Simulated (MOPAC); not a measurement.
## Property calculation of C$_{3}$H$_{6}$AlBr

- system: C$_{3}$H$_{6}$AlBr
- method: AM1, closed shell, COSMO solvent methanol (MOPAC 23.2.5)

The geometry was optimised with AM1.

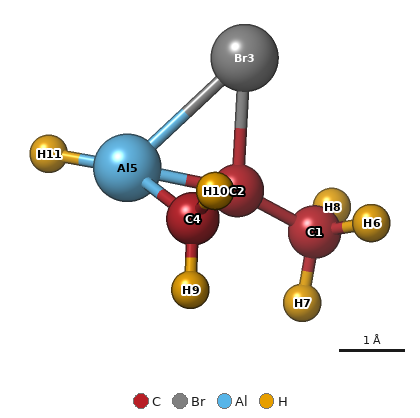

Fig. 1: The input geometry (ball-and-stick view, seen at a tilt; atoms are numbered from 1 in the order of the input). Sticks mark near contacts. Bond lengths as drawn: Al–Br 2.50 Å, Al–C 1.75 to 1.77 Å, Al–H 1.41 Å, Br–C 2.07 Å, C–C 1.46 to 1.51 Å and C–H 1.11 to 1.12 Å.

## Input file (run.mop)
```
AM1 SUPER BONDS 1SCF CHARGE=0 SINGLET DISP EPS=32.6 AUX(PRECISION=6) THREADS=1
properties of C3H6AlBr
C[C]1(Br)[CH2][AlH]1
C     -0.688077 1    -0.705646 1     1.218909 1
C      0.172474 1    -0.216730 1     0.140908 1
Br     2.167369 1    -0.745594 1     0.320570 1
C      0.184452 1     1.215694 1    -0.332329 1
Al     0.653463 1     0.000552 1    -1.528280 1
H     -0.419789 1    -0.252568 1     2.207783 1
H     -1.749501 1    -0.421647 1     0.988740 1
H     -0.638211 1    -1.818952 1     1.316489 1
H     -0.833781 1     1.665324 1    -0.377227 1
H      0.855859 1     1.929432 1     0.183884 1
H      0.752449 1    -0.502808 1    -2.844363 1
```

Run on 1 thread of Arm Neoverse N1, 16 GiB of memory available, shared host.

Launch command:
```bash
mopac run.mop
```

## Output
```
MOPAC v23.2.5
AM1 CALCULATION RESULTS

 *  AM1        - The AM1 Hamiltonian to be used
 *  SINGLET    - SPIN STATE DEFINED AS A SINGLET
 *
 *
 *
 *                 CHARGE ON SYSTEM = 0
 *
 *
 *
 *  EPS=32.6   - USE COSMO IMPLICIT SOLVATION MODEL
 *  1SCF       - DO 1 SCF AND THEN STOP
 *  THREADS=1  - MULTI-THREADING NOT USED
 *  AUX        - OUTPUT AUXILIARY INFORMATION
 *  DISP       - PRINT DISPERSION AND HYDROGEN BOND ENERGIES
 *  BONDS      - FINAL BOND-ORDER MATRIX TO BE PRINTED
 *  SUPER      - PRINT SUPERDELOCALIZABILITIES
AM1 SUPER BONDS 1SCF CHARGE=0 SINGLET DISP EPS=32.6 AUX(PRECISION=6) THREADS=1
 properties of C3H6AlBr
 C[C]1(Br)[CH2][AlH]1
   ATOM   CHEMICAL          X               Y               Z
  NUMBER   SYMBOL      (ANGSTROMS)     (ANGSTROMS)     (ANGSTROMS)

     1       C         -0.68807700  *  -0.70564600  *   1.21890900  *
     2       C          0.17247400  *  -0.21673000  *   0.14090800  *
     3      Br          2.16736900  *  -0.74559400  *   0.32057000  *
     4       C          0.18445200  *   1.21569400  *  -0.33232900  *
     5      Al          0.65346300  *   0.00055200  *  -1.52828000  *
     6       H         -0.41978900  *  -0.25256800  *   2.20778300  *
     7       H         -1.74950100  *  -0.42164700  *   0.98874000  *
     8       H         -0.63821100  *  -1.81895200  *   1.31648900  *
     9       H         -0.83378100  *   1.66532400  *  -0.37722700  *
    10       H          0.85585900  *   1.92943200  *   0.18388400  *
    11       H          0.75244900  *  -0.50280800  *  -2.84436300  *

          CARTESIAN COORDINATES

    NO.       ATOM           X           Y           Z

     1         C         -0.6881     -0.7056      1.2189
     2         C          0.1725     -0.2167      0.1409
     3        Br          2.1674     -0.7456      0.3206
     4         C          0.1845      1.2157     -0.3323
     5        Al          0.6535      0.0006     -1.5283
     6         H         -0.4198     -0.2526      2.2078
     7         H         -1.7495     -0.4216      0.9887
     8         H         -0.6382     -1.8190      1.3165
     9         H         -0.8338      1.6653     -0.3772
    10         H          0.8559      1.9294      0.1839
    11         H          0.7524     -0.5028     -2.8444

           Empirical Formula: C3 H6 Br Al  =    11 atoms

      MOLECULAR POINT GROUP   :   C1

 SINGLET STATE CALCULATION

      RHF CALCULATION, NO. OF DOUBLY OCCUPIED LEVELS = 14

 -------------------------------------------------------------------------------
 AM1 SUPER BONDS 1SCF CHARGE=0 SINGLET DISP EPS=32.6 AUX(PRECISION=6) THREADS=1
 properties of C3H6AlBr
 C[C]1(Br)[CH2][AlH]1

     1SCF WAS SPECIFIED, SO BFGS WAS NOT USED
     SCF FIELD WAS ACHIEVED

                              AM1 CALCULATION

          FINAL HEAT OF FORMATION =         22.07045 KCAL/MOL =      92.34276 KJ/MOL

          TOTAL ENERGY            =     -20039.57193 KCAL/MOL = ELECTRONIC ENERGY + CORE-CORE REPULSION + SOLVATION ENERGY
          ENERGY OF ATOMS         =      20061.64238 KCAL/MOL
                              SUM =         22.07045 KCAL/MOL
          DISPERSION ENERGY       =          0.00000 KCAL/MOL
                              SUM =         22.07045 KCAL/MOL = FINAL HEAT OF FORMATION

          VAN DER WAALS AREA      =        138.55 SQUARE ANGSTROMS

          TOTAL ENERGY            =       -868.99809 EV
          ELECTRONIC ENERGY       =       -993.75469 EV
          CORE-CORE REPULSION     =        124.75661 EV

          DIELECTRIC ENERGY       =         -0.05781 EV
          COSMO AREA              =        138.55 SQUARE ANGSTROMS
          COSMO VOLUME            =        136.31 CUBIC ANGSTROMS

          IONIZATION POTENTIAL    =          9.376202 EV
          HOMO LUMO ENERGIES (EV) =         -9.376 -0.851
          NO. OF FILLED LEVELS    =         14
          MOLECULAR WEIGHT        =        148.9659         POINT GROUP:  C1

          MOLECULAR DIMENSIONS (Angstroms)

            Atom       Atom       Distance
            H    11    H     6     5.19239
            H    10    H     8     3.99765
            H     9   Br     3     3.66178

          SCF CALCULATIONS        =          2

          WALL-CLOCK TIME         =      0.016 SECONDS
          COMPUTATION TIME        =      0.015 SECONDS

   ATOM   CHEMICAL          X               Y               Z
  NUMBER   SYMBOL      (ANGSTROMS)     (ANGSTROMS)     (ANGSTROMS)

     1       C         -0.68807700  *  -0.70564600  *   1.21890900  *
     2       C          0.17247400  *  -0.21673000  *   0.14090800  *
     3      Br          2.16736900  *  -0.74559400  *   0.32057000  *
     4       C          0.18445200  *   1.21569400  *  -0.33232900  *
     5      Al          0.65346300  *   0.00055200  *  -1.52828000  *
     6       H         -0.41978900  *  -0.25256800  *   2.20778300  *
     7       H         -1.74950100  *  -0.42164700  *   0.98874000  *
     8       H         -0.63821100  *  -1.81895200  *   1.31648900  *
     9       H         -0.83378100  *   1.66532400  *  -0.37722700  *
    10       H          0.85585900  *   1.92943200  *   0.18388400  *
    11       H          0.75244900  *  -0.50280800  *  -2.84436300  *

                             CARTESIAN COORDINATES

   1    C       -0.688077000    -0.705646000     1.218909000
   2    C        0.172474000    -0.216730000     0.140908000
   3   Br        2.167369000    -0.745594000     0.320570000
   4    C        0.184452000     1.215694000    -0.332329000
   5   Al        0.653463000     0.000552000    -1.528280000
   6    H       -0.419789000    -0.252568000     2.207783000
   7    H       -1.749501000    -0.421647000     0.988740000
   8    H       -0.638211000    -1.818952000     1.316489000
   9    H       -0.833781000     1.665324000    -0.377227000
  10    H        0.855859000     1.929432000     0.183884000
  11    H        0.752449000    -0.502808000    -2.844363000

           Empirical Formula: C3 H6 Br Al  =    11 atoms

      MOLECULAR POINT GROUP   :   C1

                  EIGENVALUES
 -36.32103 -30.90934 -28.45243 -20.74740 -15.76372 -15.59883 -14.64707 -13.48939
 -13.25364 -12.15841 -11.64466 -11.43693 -10.79867  -9.37620  -0.85088  -0.11253
   0.89760   1.20764   2.72869   3.54348   4.36632   4.40197   4.60408   4.68668
   4.92318   5.01460

           SUPERDELOCALIZABILITIES

 Mulliken electronegativity:        5.113543
 Parr & Pople absolute hardness:    4.262659
 Schuurmann MO shift alpha:        -5.113543

 Ehomo:                            -9.376202
 Elumo:                            -0.850883

  a   n        Dn(r)        De(r)   q(r) - Z(r)

  C   1    -0.396656    -0.399185    -4.193174
  C   2    -0.556391    -0.462825    -4.196732
 Br   3    -0.192953    -0.825664    -7.084367
  C   4    -0.423442    -0.488137    -4.348243
 Al   5    -0.931120    -0.367852    -2.717110

 Total:    -2.500562    -2.543664

  a   n        piS(r)

  C   1    -0.190854
  C   2    -0.216956
 Br   3    -0.113308
  C   4    -0.212759
 Al   5    -0.239816

 Total:    -0.973693

  a   n       homo-1         homo         lumo       lumo+1

  C   1     6.161034     3.644149     0.014371     0.384408
  C   2    15.510407    32.471059     0.437411    60.065822
 Br   3     4.429776    16.143047    16.299825    28.393472
  C   4    40.832659    14.106506     0.594441     0.831468
 Al   5    19.270450    23.961979    79.735098     4.768982

              NET ATOMIC CHARGES AND DIPOLE CONTRIBUTIONS

  ATOM NO.   TYPE          CHARGE      No. of ELECS.   s-Pop       p-Pop
    1          C          -0.193176        4.1932     1.21344     2.97973
    2          C          -0.196732        4.1967     1.28142     2.91532
    3         Br          -0.084367        7.0844     1.96795     5.11641
    4          C          -0.348251        4.3483     1.24430     3.10395
    5         Al           0.282913        2.7171     0.97419     1.74290
    6          H           0.091895        0.9081     0.90810
    7          H           0.113775        0.8862     0.88622
    8          H           0.093781        0.9062     0.90622
    9          H           0.127620        0.8724     0.87238
   10          H           0.110745        0.8893     0.88925
   11          H           0.001796        0.9982     0.99820
 DIPOLE           X         Y         Z       TOTAL
 POINT-CHG.    -1.302     0.010    -0.965     1.620
 HYBRID         0.023     0.231     1.514     1.531
 SUM           -1.278     0.242     0.549     1.412

          ATOMIC ORBITAL ELECTRON POPULATIONS

     Atom    s        px        py        pz
    1  C   1.21344   0.99182   1.02326   0.96465
    2  C   1.28142   0.70932   1.07973   1.12626
    3 Br   1.96795   1.38389   1.92840   1.80412
    4  C   1.24430   1.06266   0.92723   1.11407
    5 Al   0.97419   0.32003   0.72929   0.69358
    6  H   0.90810
    7  H   0.88622
    8  H   0.90622
    9  H   0.87238
   10  H   0.88925
   11  H   0.99820

          BONDING CONTRIBUTION OF EACH M.O.

  1.5679  0.4467  1.7493  1.6901  1.8447  1.9961  1.9135  1.9915  1.9464  1.3768
  1.0352  0.7768  1.9514  1.7516 -1.0384 -1.7587 -1.8084 -1.9608 -1.7669 -1.9573
 -1.9346 -1.9203 -1.9351 -1.9135 -2.0527 -1.9912

            (VALENCIES)   BOND ORDERS

     1  C     (3.934)     2  C 1.018     8  H 0.970     6  H 0.963     7  H 0.952     5 Al 0.014     3 Br 0.010

     2  C     (3.709)     1  C 1.018     4  C 0.994     5 Al 0.874     3 Br 0.782     7  H 0.011

     3 Br     (1.284)     2  C 0.782     5 Al 0.415     9  H 0.022     7  H 0.020     4  C 0.016     1  C 0.010

     4  C     (3.897)     2  C 0.994     5 Al 0.957    10  H 0.955     9  H 0.943     3 Br 0.016    11  H 0.013
                          8  H 0.010

     5 Al     (3.273)    11  H 0.974     4  C 0.957     2  C 0.874     3 Br 0.415     1  C 0.014     9  H 0.013
                         10  H 0.012     6  H 0.012

     6  H     (0.992)     1  C 0.963     5 Al 0.012

     7  H     (0.987)     1  C 0.952     3 Br 0.020     2  C 0.011

     8  H     (0.991)     1  C 0.970     4  C 0.010

     9  H     (0.984)     4  C 0.943     3 Br 0.022     5 Al 0.013

    10  H     (0.988)     4  C 0.955     5 Al 0.012

    11  H     (1.000)     5 Al 0.974     4  C 0.013

 *                    *
 * JOB ENDED NORMALLY *
 *                    *

 TOTAL JOB TIME:             0.03 SECONDS

 == MOPAC DONE ==
```

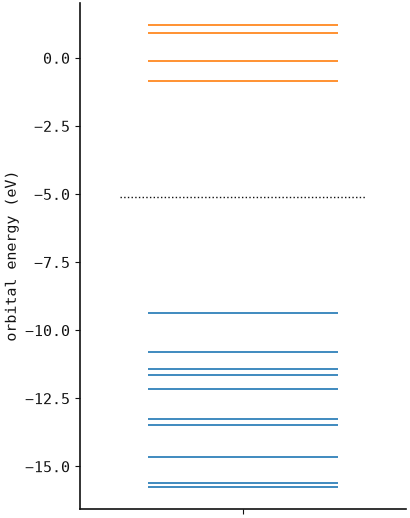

Fig. 2: Orbital energies near the frontier; the dotted line parts filled from empty levels, and levels within 0.02 eV of each other stand side by side. Highest filled −9.38 eV, lowest empty −0.85 eV, 8.53 eV apart.

## Results in brief

```json
{"quantity": "outcome", "value": "converged"}
{"quantity": "total energy", "value": "−31.935091 hartree"}
{"quantity": "dispersion energy", "value": "0.000000 hartree"}
{"quantity": "heat of formation", "value": "22.07 kcal/mol"}
{"quantity": "basis functions", "value": "26"}
{"quantity": "HOMO", "value": "−9.38 eV"}
{"quantity": "LUMO", "value": "−0.85 eV"}
{"quantity": "dipole moment", "value": "1.41 D"}
{"quantity": "peak memory", "value": "0.071 GiB"}
```

MOPAC's energies along a path are heats of formation.
